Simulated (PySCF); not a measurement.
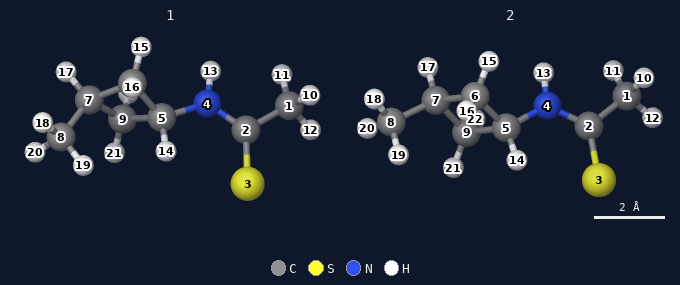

Two geometries of C$_{7}$H$_{13}$NS, drawn at one scale. One is the start of a relaxation, the other its converged end. A ball-and-stick model, seen at a tilt.

Computed with PBE0-D3(BJ)/def2-SVP geometry optimisation, gas phase in PySCF. 

Q: Which one is relaxed?

A: Structure 1 is the relaxed one. The start comes from GFN2-xTB. The largest moves after the best rigid fit, 0.81 Å, are those of H18 and H20. By element the largest moves are H 0.81 Å, C 0.56 Å, S 0.41 Å, N 0.12 Å. Among the contacts that change: C2–S3 1.642 → 1.655 Å, C1–H10 1.091 → 1.101 Å, C1–C2 1.498 → 1.504 Å, C6–C7 1.542 → 1.548 Å. Bond angles that change, for instance: N4–C5–C9 114.9° → 119.2°, N4–C5–C6 114.5° → 118.5°, C5–C6–H16 113.9° → 117.7°. Among other motions, torsion angles change about C5–C6 by about 25°, C5–C9 by about 25°, C6–C7 by about 25°. Over 18 geometry steps the energy falls by 12.9 kJ/mol. Largest force component: 0.65 eV/Å at the start, 0.017 eV/Å at the end.

Timing: the PBE0-D3(BJ)/def2-SVP geometry optimisation behind this (22 atoms in its input) took 10 min of wall time on one thread (processor not recorded).
